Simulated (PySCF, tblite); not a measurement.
# C₅H₁₃AsSSi: geometry, infrared bands and NMR shifts

Wanted: the infrared bands and NMR shifts of C₅H₁₃AsSSi (`C=CC[As](C)[SiH2]SC`), by calculation.

The runs use tblite 0.8.0 and PySCF 2.14.0, with density-fitted response routines of our own; the level of theory stands in each step. All values are computed, except where a source is named. Atoms count from 0, in the outputs and in this text.

## Step 1: Starting geometry

21 atoms, charge 0, multiplicity 1; geometry from: force field or distance geometry start.

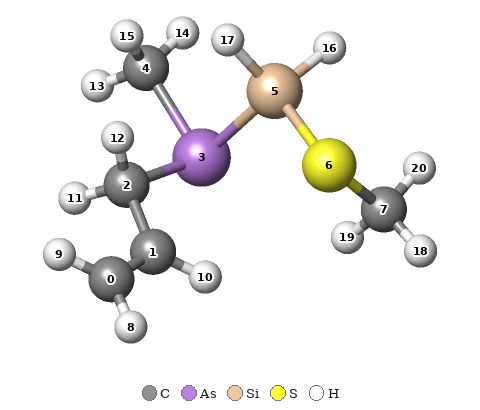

As it starts; carbon grey, arsenic purple, silicon light orange, sulfur yellow, hydrogen white, atoms numbered.

## Step 2: Geometry optimisation with GFN2-xTB

Job settings and geometry (Å):

```
{"job": {"kind": "relax", "xc": "GFN2-xTB", "basis": "xTB"}, "charge": 0, "multiplicity": 1}
C      2.582900     1.451000    -1.478800
C      1.465600     0.724100    -1.333700
C      1.479000    -0.500400    -0.442800
As    -0.328100    -1.317800    -0.421100
C      0.192700    -2.693600     0.919800
Si    -1.164100     0.121700     1.210300
S     -1.417700     2.100900     0.391200
C     -2.697400     1.600200    -0.786400
H      2.563000     2.328800    -2.114000
H      3.493100     1.185600    -0.967400
H      0.561300     1.014100    -1.845600
H      2.187900    -1.241900    -0.846400
H      1.775800    -0.217500     0.593400
H      0.830600    -3.458100     0.415200
H     -0.721100    -3.170000     1.317500
H      0.761000    -2.232700     1.759500
H     -2.448600    -0.380800     1.705800
H     -0.214900     0.184300     2.336900
H     -3.048100     2.493700    -1.342100
H     -2.287900     0.864400    -1.509700
H     -3.574000     1.161000    -0.251500
```

Run with:

```sh
OMP_NUM_THREADS=1 python probes_run.py task.json out
```

One launch serves the whole session: the jobs run in the order shown.

Output:

```text
step      E/eV     max force
  0    -670.74425    1.804
  1    -670.82131    1.359
  2    -670.86342    0.390
  3    -670.87860    0.264
  4    -670.89028    0.234
  5    -670.89854    0.212
  6    -670.90813    0.265
  7    -670.91605    0.222
  8    -670.92148    0.169
  9    -670.92557    0.232
 10    -670.92937    0.213
 11    -670.93267    0.117
 12    -670.93482    0.107
 13    -670.93624    0.101
 14    -670.93776    0.127
 15    -670.93957    0.109
 16    -670.94128    0.084
 17    -670.94264    0.073
 18    -670.94384    0.111
 19    -670.94524    0.144
 20    -670.94703    0.139
 21    -670.94895    0.095
 22    -670.95053    0.074
 23    -670.95160    0.091
 24    -670.95241    0.094
 25    -670.95316    0.070
 26    -670.95386    0.059
 27    -670.95447    0.056
 28    -670.95500    0.053
 29    -670.95547    0.055
 30    -670.95590    0.061
 31    -670.95632    0.053
 32    -670.95671    0.047
 33    -670.95709    0.055
 34    -670.95748    0.057
 35    -670.95789    0.052
 36    -670.95833    0.045
 37    -670.95879    0.049
 38    -670.95927    0.046
 39    -670.95980    0.064
 40    -670.96044    0.068
 41    -670.96118    0.064
 42    -670.96199    0.076
 43    -670.96284    0.073
 44    -670.96377    0.098
 45    -670.96483    0.111
 46    -670.96607    0.103
 47    -670.96739    0.093
 48    -670.96869    0.102
 49    -670.97022    0.103
 50    -670.97249    0.142
 51    -670.97588    0.181
 52    -670.98015    0.172
 53    -670.98251    0.305
 54    -670.98647    0.139
 55    -670.98942    0.115
 56    -670.99444    0.143
 57    -670.99801    0.142
 58    -671.00476    0.150
 59    -671.00838    0.229
 60    -671.00990    0.238
 61    -671.01461    0.128
 62    -671.01819    0.105
 63    -671.02259    0.092
 64    -671.02406    0.103
 65    -671.02527    0.096
 66    -671.02747    0.103
 67    -671.02991    0.125
 68    -671.03225    0.099
 69    -671.03407    0.099
 70    -671.03624    0.110
 71    -671.03950    0.176
 72    -671.04407    0.231
 73    -671.04912    0.201
 74    -671.05306    0.222
 75    -671.05518    0.325
 76    -671.06024    0.167
 77    -671.06588    0.189
 78    -671.07129    0.203
 79    -671.07611    0.202
 80    -671.07938    0.141
 81    -671.08201    0.145
 82    -671.08440    0.189
 83    -671.08692    0.115
 84    -671.08985    0.125
 85    -671.09220    0.112
 86    -671.09425    0.127
 87    -671.09635    0.111
 88    -671.09776    0.080
 89    -671.09872    0.080
 90    -671.09956    0.075
 91    -671.10058    0.062
 92    -671.10153    0.051
 93    -671.10215    0.073
 94    -671.10254    0.039
 95    -671.10285    0.040
 96    -671.10322    0.033
 97    -671.10352    0.041
 98    -671.10388    0.047
 99    -671.10429    0.046
100    -671.10476    0.046
101    -671.10516    0.039
102    -671.10545    0.033
103    -671.10570    0.044
104    -671.10602    0.054
105    -671.10651    0.067
106    -671.10711    0.057
107    -671.10764    0.042
108    -671.10805    0.039
109    -671.10835    0.033
110    -671.10855    0.036
111    -671.10866    0.027
112    -671.10871    0.021
113    -671.10876    0.028
114    -671.10881    0.032
115    -671.10891    0.028
116    -671.10903    0.030
117    -671.10916    0.032
118    -671.10928    0.027
119    -671.10939    0.023
120    -671.10951    0.024
121    -671.10963    0.025
122    -671.10972    0.022
123    -671.10981    0.024
124    -671.10993    0.030
125    -671.11011    0.038
126    -671.11032    0.041
127    -671.11051    0.027
128    -671.11064    0.027
129    -671.11077    0.028
130    -671.11095    0.037
131    -671.11124    0.051
132    -671.11164    0.053
133    -671.11216    0.059
134    -671.11276    0.058
135    -671.11333    0.060
136    -671.11374    0.053
137    -671.11400    0.035
138    -671.11422    0.030
139    -671.11445    0.031
140    -671.11464    0.047
141    -671.11505    0.066
142    -671.11555    0.070
143    -671.11624    0.076
144    -671.11711    0.091
145    -671.11809    0.087
146    -671.11884    0.098
147    -671.11899    0.119
148    -671.12000    0.068
149    -671.12039    0.042
150    -671.12091    0.033
151    -671.12106    0.034
152    -671.12134    0.031
153    -671.12154    0.033
154    -671.12177    0.038
155    -671.12198    0.036
156    -671.12220    0.031
157    -671.12238    0.023
158    -671.12252    0.025
159    -671.12262    0.022
160    -671.12271    0.018
161    -671.12281    0.020
162    -671.12291    0.024
163    -671.12302    0.020
164    -671.12311    0.020
165    -671.12318    0.019
166    -671.12327    0.027
167    -671.12337    0.029
168    -671.12347    0.018
169    -671.12355    0.021
170    -671.12363    0.020
171    -671.12374    0.033
172    -671.12387    0.041
173    -671.12402    0.036
174    -671.12413    0.023
175    -671.12422    0.018
176    -671.12429    0.017
177    -671.12437    0.020
178    -671.12446    0.025
179    -671.12455    0.026
180    -671.12465    0.022
181    -671.12472    0.017
182    -671.12476    0.013
183    -671.12478    0.010
184    -671.12480    0.010
```

Relaxation path: (not every step is listed)

```
step  energy from step 0 (eV)  largest force (eV/Å)
   0                   0.0000                1.8042
   1                  -0.0771                1.3589
   2                  -0.1192                0.3896
   3                  -0.1344                0.2642
   4                  -0.1460                0.2338
   5                  -0.1543                0.2121
   6                  -0.1639                0.2647
   7                  -0.1718                0.2217
   8                  -0.1772                0.1687
  25                  -0.2089                0.0702
  42                  -0.2177                0.0764
  59                  -0.2641                0.2294
  76                  -0.3160                0.1668
  93                  -0.3579                0.0727
 110                  -0.3643                0.0356
 127                  -0.3663                0.0274
 144                  -0.3729                0.0910
 161                  -0.3786                0.0200
 178                  -0.3802                0.0250
 179                  -0.3803                0.0260
 180                  -0.3804                0.0223
 181                  -0.3805                0.0167
 182                  -0.3805                0.0126
 183                  -0.3805                0.0099
 184                  -0.3806                0.0099
```

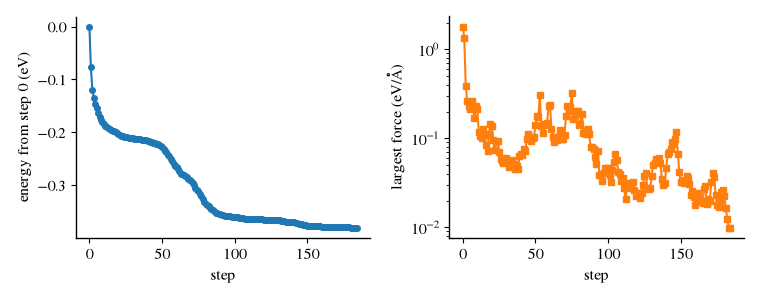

Energy and force, step by step.

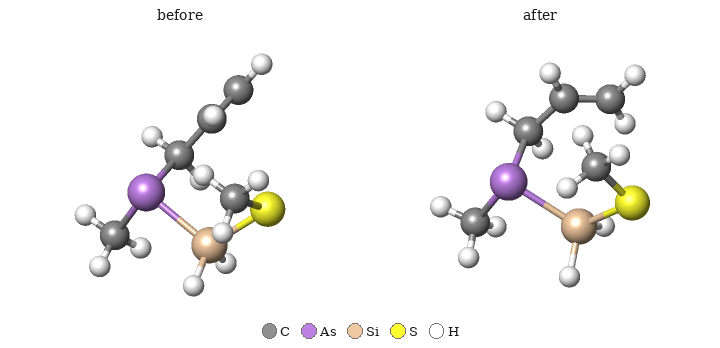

Before and after, at one scale.

Distances of close pairs at the start and the end, largest changes first:

| bond | before (Å) | after (Å) | change (Å) |
| --- | --- | --- | --- |
| C1–C2 | 1.514 | 1.485 | -0.030 |
| C7–H20 | 1.117 | 1.089 | -0.028 |
| C4–H13 | 1.116 | 1.091 | -0.026 |
| C4–H15 | 1.114 | 1.089 | -0.024 |
| C7–H18 | 1.109 | 1.085 | -0.024 |
| C2–As3 | 1.983 | 2.006 | +0.022 |
| C2–H12 | 1.114 | 1.093 | -0.022 |
| C7–H19 | 1.110 | 1.090 | -0.020 |

The next job starts from the end point, and lists it.

## Step 3: Harmonic vibrations with GFN2-xTB

Job settings and geometry (Å):

```
{"job": {"kind": "ir", "xc": "GFN2-xTB", "basis": "xTB"}, "charge": 0, "multiplicity": 1}
C      1.709035     1.690585    -1.027335
C      1.366958     0.518121    -1.534074
C      1.376362    -0.758503    -0.775851
As    -0.485444    -1.320685    -0.284898
C      0.053305    -2.732125     0.981608
Si    -0.815120     0.267920     1.394380
S     -1.609329     2.128548     0.660220
C     -2.202688     1.613995    -0.980788
H      1.664032     2.598101    -1.604507
H      2.051800     1.789249    -0.009766
H      1.028170     0.446942    -2.563255
H      1.800294    -1.560911    -1.388767
H      1.968285    -0.667199     0.138156
H      0.405065    -3.611148     0.440212
H     -0.798849    -3.033345     1.589853
H      0.848990    -2.393414     1.644173
H     -1.788709    -0.221535     2.383443
H      0.377948     0.678477     2.143343
H     -2.701394     2.471971    -1.419231
H     -1.352264     1.323380    -1.597333
H     -2.905367     0.788517    -0.879106
```

Output:

```text
mode    cm-1     km/mol
  1      35.3      3.84
  2      46.3      0.62
  3      63.2      3.14
  4      88.9      0.07
  5      96.5      1.53
  6     141.0      0.08
  7     153.2      0.40
  8     165.7      1.04
  9     169.2      0.28
 10     177.6      0.68
 11     217.9      2.89
 12     242.6      1.66
 13     351.4      8.65
 14     397.6     18.81
 15     412.0     15.31
 16     507.7     24.84
 17     515.7     25.70
 18     572.5     19.36
 19     575.7     33.84
 20     673.6    452.98
 21     684.0      6.03
 22     726.7     24.19
 23     789.8    195.25
 24     801.0     65.71
 25     805.8     41.97
 26     825.0     36.60
 27     886.4     16.67
 28     944.1      0.15
 29     949.6      6.03
 30     956.5      0.47
 31    1011.0     14.63
 32    1042.0      5.40
 33    1156.3     14.96
 34    1181.7      6.42
 35    1287.4      1.80
 36    1312.8      2.55
 37    1320.8      1.21
 38    1409.0      1.06
 39    1435.4      6.73
 40    1445.6      1.93
 41    1455.3      8.56
 42    1461.0      0.68
 43    1469.4      5.32
 44    1702.8     18.12
 45    2173.9    300.97
 46    2212.6    194.73
 47    2910.1     50.96
 48    2935.2     21.77
 49    2973.1      0.92
 50    2974.7     58.45
 51    2979.4     26.89
 52    2986.4     12.93
 53    2991.1     20.30
 54    3012.0     39.74
 55    3056.5      1.86
 56    3095.0     19.99
 57    3127.0     34.69
```

The strongest bands and the atoms that carry them (share of the mass-weighted mode):

| cm⁻¹ | km/mol | atoms |
| --- | --- | --- |
| 674 | 453.0 | H16 50 %, H17 34 %, Si5 11 % |
| 790 | 195.2 | H17 36 %, H16 31 % |
| 801 | 65.7 | H12 21 %, H11 20 %, C2 17 %, H16 14 % |
| 806 | 42.0 | H14 46 %, H13 22 %, C4 17 %, H15 11 % |
| 2174 | 301.0 | H16 94 % |
| 2213 | 194.7 | H17 94 % |
| 2910 | 51.0 | H11 90 % |
| 2975 | 58.5 | H13 56 %, H15 24 % |

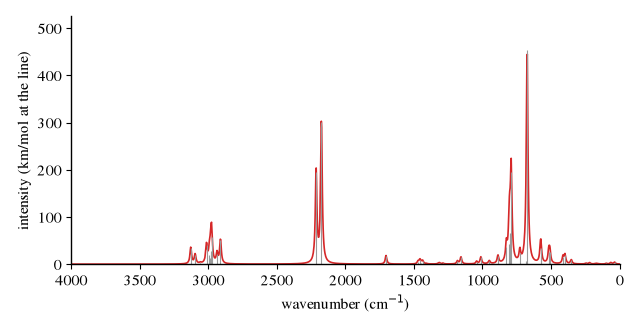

The infrared spectrum from these modes, unscaled. Lines are broadened to a width of 14 cm⁻¹ (Lorentzian).

## Step 4: NMR shieldings: PBE0/pcSseg-1

Same as in step 3 but for these lines:

```diff
@@ -1,2 +1,2 @@
-{"job": {"kind": "ir", "xc": "GFN2-xTB", "basis": "xTB"}, "charge": 0, "multiplicity": 1}
+{"job": {"kind": "nmr", "xc": "PBE0", "basis": "pcSseg-1"}, "charge": 0, "multiplicity": 1}
 C      1.709035     1.690585    -1.027335
```

Level: GIAO PBE0/pcSseg-1 NMR shielding, non-relativistic, gas phase.

Output:

```text
coarse grid: 78096 points
cycle   1  E = -3120.7870303997  dE = -2.797e-01  |g| = 7.948e-01  |ddm| = 4.233e+00
cycle   2  E = -3120.7744997000  dE =  1.253e-02  |g| = 6.969e-01  |ddm| = 9.984e-01
cycle   3  E = -3120.8480076592  dE = -7.351e-02  |g| = 1.291e-01  |ddm| = 7.055e-01
cycle   4  E = -3120.8518019485  dE = -3.794e-03  |g| = 3.532e-02  |ddm| = 2.014e-01
cycle   5  E = -3120.8521451368  dE = -3.432e-04  |g| = 9.636e-03  |ddm| = 4.589e-02
cycle   6  E = -3120.8521670560  dE = -2.192e-05  |g| = 3.282e-03  |ddm| = 1.100e-02
cycle   7  E = -3120.8521697136  dE = -2.658e-06  |g| = 9.687e-04  |ddm| = 3.605e-03
final grid: 162624 points
cycle   8  E = -3120.8522213622  dE =  1.599e-07  |g| = 1.373e-03  |ddm| = 3.470e-03
cycle   9  E = -3120.8522205433  dE =  8.189e-07  |g| = 2.219e-03  |ddm| = 3.326e-03
cycle  10  E = -3120.8522218586  dE = -1.315e-06  |g| = 2.245e-04  |ddm| = 2.047e-03
cycle  11  E = -3120.8522218713  dE = -1.265e-08  |g| = 2.255e-05  |ddm| = 1.949e-04
cycle  12  E = -3120.8522218713  dE = -7.503e-11  |g| = 5.132e-06  |ddm| = 2.015e-05
converged SCF energy = -3120.8522218713

GIAO shielding tensors (ppm)
atom      isotropic    diamagn.    paramagn.     s11        s22        s33       span
  0 C       62.361     254.535    -192.174    -51.227     79.409    158.901    210.128
  1 C       47.027     257.600    -210.573    -73.461     53.325    161.218    234.679
  2 C      146.459     251.018    -104.559    117.427    153.831    168.120     50.693
  3 As    1633.318    2879.474   -1246.156   1477.271   1592.578   1830.105    352.834
  4 C      180.302     248.512     -68.210    164.010    184.627    192.268     28.258
  5 Si     361.800     880.788    -518.988    291.847    355.894    437.658    145.811
  6 S      731.544    1058.783    -327.239    617.441    703.759    873.432    255.991
  7 C      168.071     252.791     -84.720    157.456    169.309    177.448     19.992
  8 H       26.423      29.363      -2.940     22.673     26.200     30.396      7.723
  9 H       25.822      32.149      -6.327     21.062     25.814     30.591      9.529
 10 H       25.410      31.573      -6.164     22.286     25.632     28.311      6.026
 11 H       28.998      31.449      -2.451     24.091     27.287     35.615     11.524
 12 H       29.158      33.270      -4.111     25.405     27.432     34.637      9.232
 13 H       30.487      29.257       1.230     24.713     27.133     39.614     14.901
 14 H       30.940      29.505       1.436     25.079     27.534     40.209     15.130
 15 H       30.640      30.749      -0.109     24.715     29.003     38.203     13.488
 16 H       26.494      29.868      -3.374     21.006     25.975     32.502     11.497
 17 H       26.704      30.635      -3.931     23.339     25.199     31.574      8.235
 18 H       29.871      29.299       0.571     24.011     26.738     38.863     14.852
 19 H       29.825      33.424      -3.599     24.091     30.120     35.264     11.173
 20 H       29.669      31.436      -1.767     24.998     27.657     36.353     11.354
```

Wall time 64 s (1 thread of Arm Neoverse V2, shared host); peak memory 1.1 GiB.

The references, computed at this level on geometries of the same kind, shield at (ppm): 1H TMS 31.72, 13C TMS 186.9, 29Si TMS 349.2, 33S CS2 504, 75As AsH3 1989. Their shielding less the atom's gives the shift. The references are single molecules in the gas phase. Shifts against hydride references such as AlH4− lie on their own scale. Atoms listed in one row are averaged.

```csv
atoms,environment,σ (ppm),δ (ppm)
C1,alkene CH,47.0,139.9
C0,terminal =CH2 carbon,62.4,124.6
C2,allylic sp3 CH2 bonded to As,146.5,40.5
C7,methyl carbon bonded to S,168.1,18.9
C4,methyl carbon bonded to As,180.3,6.6
H10,hydrogen on an alkene CH,25.41,6.31
H9,hydrogen on a terminal =CH2 carbon,25.82,5.89
H8,hydrogen on a terminal =CH2 carbon,26.42,5.29
"H16, H17","hydrogen on a silicon bonded to As, S",26.60,5.12
"H11, H12",hydrogen on an allylic sp3 CH2 bonded to As,29.08,2.64
"H18, H19, H20",hydrogen on a methyl carbon bonded to S,29.79,1.93
"H13, H14, H15",hydrogen on a methyl carbon bonded to As,30.69,1.03
As3,"arsenic bonded to 2 C, Si",1633,355
Si5,"silicon bonded to As, S, 2 H",361.8,-12.6
S6,"sulfur bonded to C, Si",732,-228
```

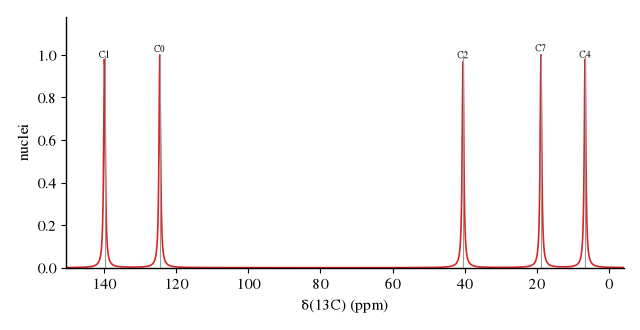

13C lines at the computed shifts, without couplings. Lines are broadened to a width of 0.53 ppm (Lorentzian).

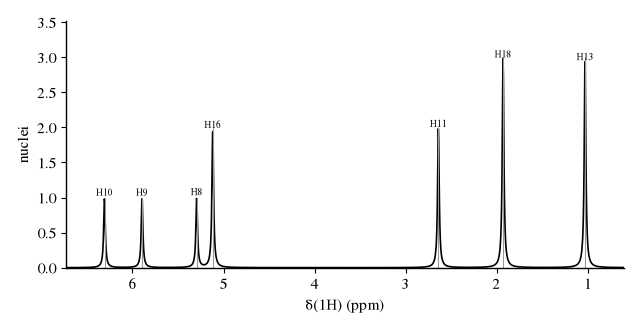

1H lines at the computed shifts, without couplings. Lines are broadened to a width of 0.02 ppm (Lorentzian).

Charges from the same density, by scheme (e):

```
atoms  Mulliken    IAO  Hirshfeld  ESP fit
   C0     -0.12  -0.31      -0.10    -0.44
   C1     -0.24  -0.14      -0.05    -0.21
   C2     -0.30  -0.42      -0.12    -0.16
  As3     -0.20   0.25       0.14    -0.15
   C4     -0.41  -0.60      -0.17    -0.32
  Si5      0.52   0.44       0.23     0.64
   S6     -0.31  -0.18      -0.11    -0.35
   C7     -0.41  -0.49      -0.12    -0.23
```

Mulliken charges:

C0 -0.12; C1 -0.24; C2 -0.30; As3 -0.20; C4 -0.41; Si5 0.52; S6 -0.31; C7 -0.41; H8 0.12; H9 0.12; H10 0.12; H11 0.15; H12 0.14; H13 0.15; H14 0.15; H15 0.14; H16 -0.04; H17 -0.06; H18 0.16; H19 0.17; H20 0.16

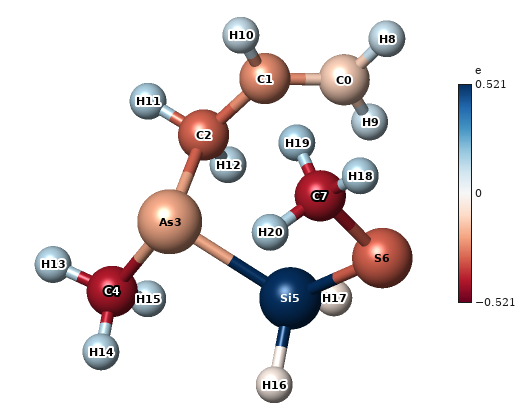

Mulliken charges, as colours on the atoms.

Mayer bond orders: C0–C1 1.96, C1–C2 1.03, C2–As3 0.96, As3–C4 1.03, As3–Si5 0.88, Si5–S6 0.96, S6–C7 1.00.

## Step 5: Summary of results

| quantity | value |
| --- | --- |
| strongest single infrared mode (GFN2-xTB) | 674 cm⁻¹, 453 km/mol |
| zero-point energy (GFN2-xTB) | 100.2 kcal/mol |
| 13C shifts against TMS (PBE0/pcSseg-1) | 139.9, 124.6, 40.5, 18.9, 6.6 ppm |
| 1H shifts against TMS (PBE0/pcSseg-1, means over atoms taken as alike) | 6.31, 5.89, 5.29, 5.12, 2.64, 1.93, 1.03 ppm |
| 75As shifts against AsH3 (PBE0/pcSseg-1) | 355 ppm |
| 29Si shifts against TMS (PBE0/pcSseg-1) | -12.6 ppm |
| 33S shifts against CS2 (PBE0/pcSseg-1) | -228 ppm |

**Reading.** Over 184 steps the energy fell by 0.381 eV; of the close pairs, C1–C2 changed most, 1.514 to 1.485 Å. All 57 modes are real, so the xTB geometry is a minimum. The strongest single mode, at 674 cm⁻¹, moves mainly H16 and H17. GFN2-xTB is a fitted tight-binding method: band positions and strengths are rough. Its intensities can rank the bands wrongly. C1 (alkene CH) lies farthest downfield among carbon, at 139.9 ppm; as expected for a trigonal carbon in a double bond. The most deshielded hydrogen is H10 (hydrogen on an alkene CH), at 6.31 ppm: olefinic region. At PBE0/pcSseg-1: Shielding is most anisotropic at As3 (span 353 ppm, paramagnetic term -1246 ppm). Spin-orbit coupling is left out, which matters for shieldings and couplings at and beside the heavy atoms.
